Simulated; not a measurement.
# What KCaF3 (model cell, started as cubic perovskite with Ca in the octahedra) distorts into, part 2 of 3

Aim: this structure of KCaF3 (model cell, started as cubic perovskite with Ca in the octahedra) is to be tested for unstable modes, and one is followed downhill.

DFT LDA, scalar-relativistic, plane waves, PAW.

So far, highest frequency on the path or at a solved wavevector (cm⁻¹): step 2 (phonons on a q mesh) 556. Also lowest frequency on the path (cm⁻¹): step 2 -113.

The structure was built from a prototype and need not be the compound's stable phase.

### Step 4. The mode frozen in, largest atomic shift 0.6 Å

The atoms are moved along the unstable eigenvector, the largest shift by 0.6 Å, with the cell fixed.

Contents of input.yaml:

```yaml
crystal:
  lattice:
    - [4.3207109843, 4.3207109843, 0.0]
    - [4.3207109843, 0.0, 4.3207109843]
    - [4.3207109843, 0.0, -4.3207109843]
  atoms:
    - { symbol: K, position: [0.0, 0.0, 0.0] }
    - { symbol: K, position: [0.0, 0.5, 0.5] }
    - { symbol: Ca, position: [0.5, 0.25, 0.75] }
    - { symbol: Ca, position: [0.5, 0.75, 0.25] }
    - { symbol: F, position: [0.5, 0.5694330172, 0.5694330172] }
    - { symbol: F, position: [0.5, -0.0694330172, -0.0694330172] }
    - { symbol: F, position: [0.0, 0.0, 0.5] }
    - { symbol: F, position: [0.0, 0.5, 0.0] }
    - { symbol: F, position: [0.5, 0.0694330172, 0.4305669828] }
    - { symbol: F, position: [0.5, 0.4305669828, 0.0694330172] }
kpoints:
  mp_grid: { grid: [6, 6, 6] }
hamiltonian:
  xc: lda
scf:
  occupations: { method: gaussian, width: 0.02 }
output:
  forces: true
  stress: true
  eigenvalues: true
```

Started as:

```console
> dft run input.yaml --threads 4 --pin off --max-ram 14336MiB --backend cpu --events-out ev --progress --plain --runs-dir out
```

Numbers of over 12 decimals in the logs are rounded to 6 here.

The log of the run:

```text
[...]
Crystal: 10 atoms, lattice volume = 161.323 Å³
Basis set: ecut = 420 eV, 3143 PW (Γ)
Bands: 50, of which v1, the nominal top of the filled ones, is band 40 counted from 1 (39 counted from 0)
Symmetry: 16 space group operations
[...]
k-points: 30 of 216
[...]
k-point 0: bands = [... 36 lower, 1.3690, 1.3690, 1.4282, 1.4282, 7.9139, 10.3795, 10.3795, 10.4237, ... 5 higher]
  k-point 1: bands = [... 36 lower, 1.3316, 1.3352, 1.3550, 1.4091, 8.2080, 10.4512, 10.4943, 10.5105, ... 5 higher]
  k-point 2: bands = [... 36 lower, 1.2388, 1.2689, 1.3688, 1.3878, 8.9721, 10.6301, 10.6836, 10.7248, ... 5 higher]
  k-point 29: bands = [... 36 lower, 1.0592, 1.3027, 1.4222, 1.4222, 9.8164, 10.6854, 10.6854, 10.7424, ... 5 higher]
[key lines of the parts left out:]
SCF converged after 8 iterations
Free energy (F): -11318.500356 eV
Fermi energy:    4.671080 eV
P = ⅓ Tr σ = -2.1395 GPa (-21.395 kbar)
```

Wall time 4 s (4 threads of Arm Neoverse V1, shared host); peak memory 0.56 GiB.

Numbers from this step:

- pressure: -2.140 GPa
- gap on the k-mesh: 6.486 eV
- energy from the undistorted cell: -24.59 meV/atom

The energy, extrapolated to zero smearing, is -24.59 meV/atom against the undistorted cell.

The run ends at a pressure of -2.14 GPa, with forces up to 0.091 eV/Å.

### Step 5. Energy along the mode, all amplitudes (two of the runs are shown above)

An imaginary frequency means negative curvature, so the energy should fall and then rise again as anharmonic terms take over.

This step gave:

| Property | Result |
| --- | --- |
| depth at the lowest point sampled | 24.59 meV/atom |
| largest atomic shift at that point | 0.6 Å |

The energy from the parent by largest atomic shift:

| largest atomic shift (Å) | energy from the parent (meV/atom) |
| --- | --- |
| 0.000 | 0 |
| 0.040 | -0.283 |
| 0.080 | -1.12 |
| 0.140 | -3.35 |
| 0.220 | -7.80 |
| 0.320 | -14.7 |
| 0.450 | -22.9 |
| 0.600 | -24.6 |

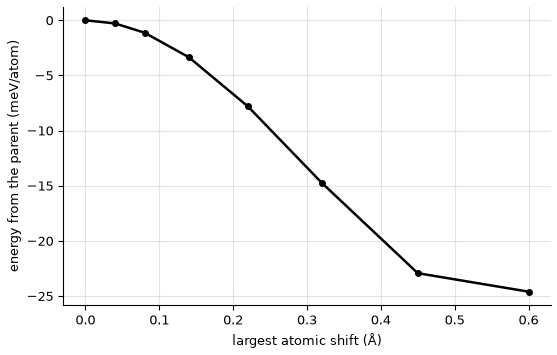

Energy from the parent, plotted against largest atomic shift.

Displacement at unit largest shift by atom:

```
atom  x (Å)  y (Å)  z (Å)  size
  K1   0.00   0.00   0.00  0.00
  K2   0.00   0.00   0.00  0.00
 Ca3   0.00   0.00   0.00  0.00
 Ca4   0.00   0.00   0.00  0.00
  F5   1.00   0.00   0.00  1.00
  F6  -1.00   0.00   0.00  1.00
  F7   0.00   0.00   0.00  0.00
  F8   0.00   0.00   0.00  0.00
  F9   0.00   0.00   1.00  1.00
 F10   0.00   0.00  -1.00  1.00
```

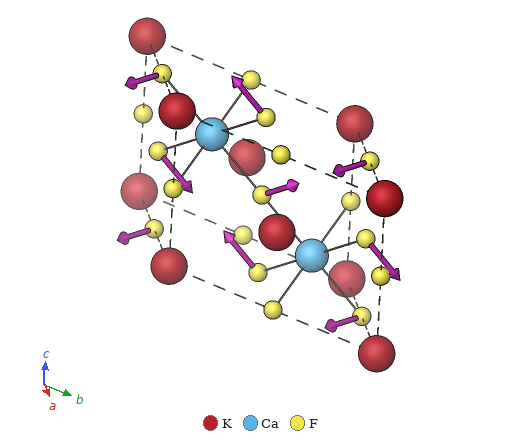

Displacement at unit largest shift as arrows, the longest 1 Å. Some periodic images of atoms are drawn too.

The lowest of the steps tried is the last one, at 0.6 Å, 24.6 meV/atom below the parent; the bottom of the well need not coincide with a step.

### Step 6. Relaxation from the frozen mode

Starting from the lowest point found, all atoms and the cell are let go, so that strain and other modes of the same symmetry can join in.

input.yaml, as its differences from that of step 4:

```diff
@@ -21,3 +21,3 @@
 scf:
-  occupations: { method: gaussian, width: 0.02 }
+  occupations: { method: fixed }
 output:
@@ -26 +26,6 @@
   eigenvalues: true
+relax:
+  adjacent_minimum: "off"
+  f_tol: 0.002
+  max_steps: 120
+  cell: { stress_tol: 0.03 }
```

The log of the run:

```text
[...]
Crystal: 10 atoms, lattice volume = 161.323 Å³
Basis set: ecut = 420 eV, 3143 PW (Γ)
Bands: 50, of which v1, the nominal top of the filled ones, is band 40 counted from 1 (39 counted from 0)
Symmetry: 16 space group operations
[...]
k-points: 30 of 216
[...]
SCF iter   1: F=—  HF=-11318.603595 eV  |F-HF|=—  |Δ(HF+E_count)|=         —  Δρ=1.77e-2  dr2=3.68e-1  ethr=1.77e-3  ⟨swp⟩=5.8  Hψ=5774  notcnv=0  defer=202
[...]
SCF iter   7: F=-11318.500356 eV  HF=-11318.500356 eV  |F-HF|=7.84e-9  |Δ(HF+E_count)|=   4.48e-7  Δρ=7.01e-6  dr2=7.94e-8  ethr=1.25e-10  ⟨swp⟩=13.1  Hψ=9301  notcnv=0
SCF 1 converged in 7 iterations: F = -11318.500356 eV  dr2 = 7.94e-8
[...]
relax step   1: F+E_penalty+E_count = -11318.50035605 eV  Δ(F+E_penalty+E_count) = +0.000e0 eV  max|allowed force component| = 9.087e-2 eV/Å  Δτ_max = 0.0000 Å  P = -2.139 GPa  Ω = 161.323 Å³  (7 SCF iters, dr2 threshold 1.00e-7 eV, accepted)
Crystal: 10 atoms, lattice volume = 155.395 Å³
Basis set: ecut = 420 eV, 3047 PW (Γ)
[...]
iter 1 solved again at ethr=3.44e-5 eV; its pass at ethr=3.10e-3 eV (dr2=2.75e-2 eV) is discarded
[...]
SCF iter   7: F=-11318.596528 eV  HF=-11318.596528 eV  |F-HF|=2.04e-8  |Δ(HF+E_count)|=   4.44e-7  Δρ=6.62e-6  dr2=5.64e-8  ethr=1.25e-9  ⟨swp⟩=3.0  Hψ=5474  notcnv=0
SCF 2 converged in 7 iterations: F = -11318.596528 eV  dr2 = 5.64e-8
relax step   2: F+E_penalty+E_count = -11318.59652805 eV  Δ(F+E_penalty+E_count) = -9.617e-2 eV  max|allowed force component| = 3.896e-2 eV/Å  Δτ_max = 0.0189 Å  P = -0.009 GPa  Ω = 155.395 Å³  energy of the carried Pulay correction = +2.393e-2 eV  (7 SCF iters, dr2 threshold 1.00e-6 eV, accepted)
Crystal: 10 atoms, lattice volume = 154.809 Å³
Basis set: ecut = 420 eV, 3027 PW (Γ)
[...]
SCF iter   5: F=-11318.606569 eV  HF=-11318.606570 eV  |F-HF|=2.07e-7  |Δ(HF+E_count)|=   1.93e-8  Δρ=1.79e-5  dr2=3.42e-7  ethr=1.25e-9  ⟨swp⟩=10.9  Hψ=7590  notcnv=0
SCF 3 converged in 5 iterations: F = -11318.606569 eV  dr2 = 3.42e-7
relax step   3: F+E_penalty+E_count = -11318.60656935 eV  Δ(F+E_penalty+E_count) = -1.004e-2 eV  max|allowed force component| = 3.953e-3 eV/Å  Δτ_max = 0.0015 Å  P = +0.112 GPa  Ω = 154.809 Å³  energy of the carried Pulay correction = +2.635e-2 eV  (5 SCF iters, dr2 threshold 1.00e-6 eV, accepted)
[...]
relax step   4: F+E_penalty+E_count = -11318.60559870 eV  Δ(F+E_penalty+E_count) = +9.707e-4 eV  max|allowed force component| = 1.772e-3 eV/Å  Δτ_max = 0.0016 Å  P = -0.005 GPa  Ω = 155.076 Å³  energy of the carried Pulay correction = +2.525e-2 eV  (5 SCF iters, dr2 threshold 9.50e-8 eV, accepted)
[...]
relax step   5: F+E_penalty+E_count = -11318.60559828 eV  Δ(F+E_penalty+E_count) = +4.186e-7 eV  max|allowed force component| = 3.832e-4 eV/Å  Δτ_max = 0.0007 Å  P = -0.001 GPa  Ω = 155.077 Å³  energy of the carried Pulay correction = +2.524e-2 eV  (6 SCF iters, accepted)
[...]
relax step   6: F+E_penalty+E_count = -11318.58834876 eV  Δ(F+E_penalty+E_count) = +1.725e-2 eV  max|allowed force component| = 3.744e-4 eV/Å  Δτ_max = 0.0000 Å  P = -0.234 GPa  Ω = 155.077 Å³  stress off target by 3.13e-1 GPa  SCF on the basis re-selected at this cell (its energy is not comparable with the rows above)  (7 SCF iters)
[...]
relax step   7: F+E_penalty+E_count = -11318.59173182 eV  Δ(F+E_penalty+E_count) = -3.383e-3 eV  max|allowed force component| = 1.451e-4 eV/Å  Δτ_max = 0.0066 Å  P = +0.004 GPa  Ω = 154.413 Å³  energy of the carried Pulay correction = +2.688e-3 eV  (5 SCF iters, dr2 threshold 2.44e-7 eV, accepted)
[...]
SCF iter   6: F=-11318.589013 eV  HF=-11318.589013 eV  |F-HF|=2.18e-11  |Δ(HF+E_count)|=  1.64e-11  Δρ=1.83e-7  dr2=3.29e-11  ethr=1.00e-12  ⟨swp⟩=13.7  Hψ=9035  notcnv=0
SCF 8 converged in 6 iterations: F = -11318.589013 eV  dr2 = 3.29e-11
[...]
relax step   8: F+E_penalty+E_count = -11318.58901303 eV  Δ(F+E_penalty+E_count) = +2.719e-3 eV  max|allowed force component| = 1.198e-4 eV/Å  Δτ_max = 0.0000 Å  P = -0.015 GPa  Ω = 154.413 Å³  stress off target by 2.17e-2 GPa  SCF on the basis re-selected at this cell (its energy is not comparable with the rows above)  (6 SCF iters)
[...]
SCF converged after 6 iterations
Free energy (F): -11318.589013 eV
[...]
Internal energy: -11318.589013 eV  (E = F + TS)
E sigma→0 (E₀):  -11318.589013 eV
Fermi energy:    1.824445 eV
[...]
--- Forces (eV/Å), atoms counted from 1 ---
  atom   1  K      0.00000000     0.00000000     0.00000000
  atom   2  K      0.00000000     0.00000000     0.00000000
  atom   3  Ca    -0.00000000     0.00000000     0.00000000
  atom   4  Ca    -0.00000000     0.00000000    -0.00000000
  atom   5  F     -0.00011985     0.00000000     0.00000000
  atom   6  F      0.00011985     0.00000000     0.00000000
  atom   7  F      0.00000000     0.00000000     0.00000000
  atom   8  F      0.00000000     0.00000000     0.00000000
  atom   9  F      0.00000000     0.00000000    -0.00011985
  atom  10  F      0.00000000     0.00000000     0.00011985
  max |Σ_I F_I| component: 2.17e-19 eV/Å
--- Stress (GPa, compression-positive) ---
       -0.021709       0.000000       0.000000
        0.000000      -0.002661       0.000000
        0.000000       0.000000      -0.021709
  P = ⅓ Tr σ = -0.0154 GPa (-0.154 kbar)
--- Band table (eV; the first three rows and the last of 30) ---
  k-point 0: bands = [... 36 lower, 1.7139, 1.7139, 1.8244, 1.8244, 8.4933, 10.8208, 10.8208, 10.8834, ... 6 higher]
  k-point 1: bands = [... 36 lower, 1.6787, 1.6984, 1.7174, 1.8000, 8.7979, 10.8928, 10.9435, 10.9889, ... 6 higher]
  k-point 2: bands = [... 36 lower, 1.5775, 1.6124, 1.7434, 1.7723, 9.5842, 11.0896, 11.2143, 11.2211, ... 6 higher]
  k-point 29: bands = [... 36 lower, 1.3786, 1.6087, 1.8217, 1.8217, 10.2957, 11.1169, 11.1169, 11.4538, ... 6 higher]
--- Relaxed structure (6 steps of the walk, 6 accepted, 2 SCFs on fresh bases) ---
  F+E_penalty+E_count = -11318.58901303 eV   max|allowed force component| = 1.198e-4 eV/Å   (the final SCF, on the basis selected at the relaxed cell)
  cell:  # Å, volume = 154.4132 Å³
    - [4.204389, 4.367658, 0]
    - [4.204389, 0.0, 4.204389]
    - [4.204389, 0.0, -4.204389]
  atoms:
    - { symbol: K, position: [0, 0, 0] }
    - { symbol: K, position: [0, 0.5, 0.5] }
    - { symbol: Ca, position: [0.5, 0.250000, 0.750000] }
    - { symbol: Ca, position: [0.5, 0.750000, 0.250000] }
    - { symbol: F, position: [0.5, 0.572283, 0.572283] }
    - { symbol: F, position: [0.5, -0.072283, -0.072283] }
    - { symbol: F, position: [0, 0.0, 0.5] }
    - { symbol: F, position: [0, 0.5, 0.0] }
    - { symbol: F, position: [0.5, 0.072283, 0.427717] }
    - { symbol: F, position: [0.5, 0.427717, 0.072283] }
```

Wall time 31 s (4 threads); peak memory 0.59 GiB; 2 min of CPU time.

Relaxation path:

```
step  energy less that of the first step (eV)  largest force component (eV/Å)  pressure (GPa)  volume (Å³)
   1                                   0.0000                          0.0909           -2.14       161.32
   2                                  -0.0962                          0.0390           -0.01       155.39
   3                                  -0.1062                          0.0040            0.11       154.81
   4                                  -0.1052                          0.0018           -0.01       155.08
   5                                  -0.1052                          0.0004            0.00       155.08
  6*                                  -0.0880                          0.0004           -0.23       155.08
   7                                  -0.0914                          0.0001            0.00       154.41
  8*                                  -0.0887                          0.0001           -0.02       154.41
```

Relaxation steps marked * repeat the geometry before them on a plane-wave basis chosen anew for their cell, so energy and pressure can jump there.

Forces are held to the 16 operations that the run works with; a distortion that breaks them can't arise in this run.

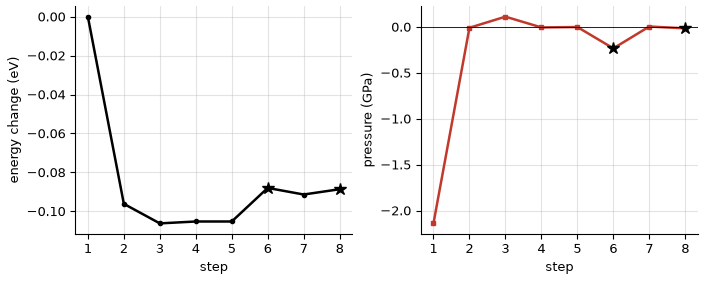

Energy and pressure along the relaxation. Stars mark steps on a basis chosen anew.

```
conventional cell, symmetrised  before  after  change
                         a (Å)   6.110  5.946  -2.7 %
                         b (Å)   6.110  5.946  -2.7 %
                         c (Å)   8.641  8.735  +1.1 %
              volume (Å³/atom)   16.13  15.44  -4.3 %
```

The atoms that moved most (Å, as changes of fractional coordinates times the final cell):

| atom | dx | dy | dz | length |
| --- | --- | --- | --- | --- |
| F5 | 0.024 | 0.000 | 0.000 | 0.024 |
| F6 | -0.024 | 0.000 | 0.000 | 0.024 |
| F10 | 0.000 | 0.000 | -0.024 | 0.024 |
| F9 | 0.000 | 0.000 | 0.024 | 0.024 |

This step gave:

```
pressure          : -0.01536 GPa
gap on the k-mesh : 6.669 eV
volume per atom   : 15.44 Å³
```

The distorted start has space group I4/mcm; the relaxation ends in I4/mcm.

### Step 7. The new phase in its own primitive cell

The relaxed structure is symmetrised, reduced to its primitive cell and relaxed tightly, as its phonons need.

Contents of input.yaml:

```yaml
crystal:
  lattice:
    - [-2.9729520733, 2.9729520733, 4.3676580425]
    - [2.9729520733, -2.9729520733, 4.3676580425]
    - [2.9729520733, 2.9729520733, -4.3676580425]
  atoms:
    - { symbol: K, position: [0.75, 0.25, 0.5] }
    - { symbol: K, position: [0.25, 0.75, 0.5] }
    - { symbol: Ca, position: [0.0, 0.0, 0.0] }
    - { symbol: Ca, position: [0.5, 0.5, 0.0] }
    - { symbol: F, position: [0.1777172389, 0.6777172389, 0.8554344778] }
    - { symbol: F, position: [0.8222827611, 0.3222827611, 0.1445655222] }
    - { symbol: F, position: [0.25, 0.25, 0.0] }
    - { symbol: F, position: [0.75, 0.75, 0.0] }
    - { symbol: F, position: [0.3222827611, 0.1777172389, 0.5] }
    - { symbol: F, position: [0.6777172389, 0.8222827611, 0.5] }
kpoints:
  mp_grid: { grid: [6, 6, 6] }
hamiltonian:
  xc: lda
scf:
  occupations: { method: fixed }
output:
  forces: true
  stress: true
  eigenvalues: true
relax:
  adjacent_minimum: "off"
  f_tol: 0.001
  max_steps: 60
  cell: { stress_tol: 0.01 }
```

The log of the run:

```text
[...]
Crystal: 10 atoms, lattice volume = 154.413 Å³
Basis set: ecut = 420 eV, 3035 PW (Γ)
Bands: 50, of which v1, the nominal top of the filled ones, is band 40 counted from 1 (39 counted from 0)
Symmetry: 16 space group operations
[...]
k-points: 30 of 216
[...]
- { symbol: K, position: [0.25, 0.75, 0.5] }
    - { symbol: Ca, position: [0, 0, 0] }
    - { symbol: Ca, position: [0.5, 0.5, 0] }
    - { symbol: F, position: [0.177682, 0.677682, 0.855364] }
    - { symbol: F, position: [0.822318, 0.322318, 0.144636] }
    - { symbol: F, position: [0.25, 0.25, 0] }
    - { symbol: F, position: [0.750000, 0.750000, 0] }
    - { symbol: F, position: [0.322318, 0.177682, 0.5] }
    - { symbol: F, position: [0.677682, 0.822318, 0.5] }
[key lines of the parts left out:]
SCF converged after 5 iterations
Free energy (F): -11318.588992 eV
Fermi energy:    1.826841 eV
P = ⅓ Tr σ = -0.0022 GPa (-0.022 kbar)
```

Wall time 11 s (4 threads); peak memory 0.58 GiB; 43 s of CPU time.

Little changed from the start: no atom moved by 0.005 Å and no cell edge by 0.1 %.

Numbers from this step:

* pressure: -0.002209 GPa
* gap on the k-mesh: 6.670 eV
* direct gap on mesh: 6.670 eV

The largest force component left is 0.051 meV/Å and the pressure is -0.002 GPa, within the tolerances set. The cell now holds 15.44 Å³/atom.

(Continued in part 3 of 3.)

[Logs are printed without paths, hosts, clocks, repeated set-up lines and the standing remarks that a program may print on its own settings, such as how far it seeks lower states.]

[Hosts, paths, dates, database ids (printed as entryN), source tags and the programs' standing remarks are cut or masked in the printed files.]
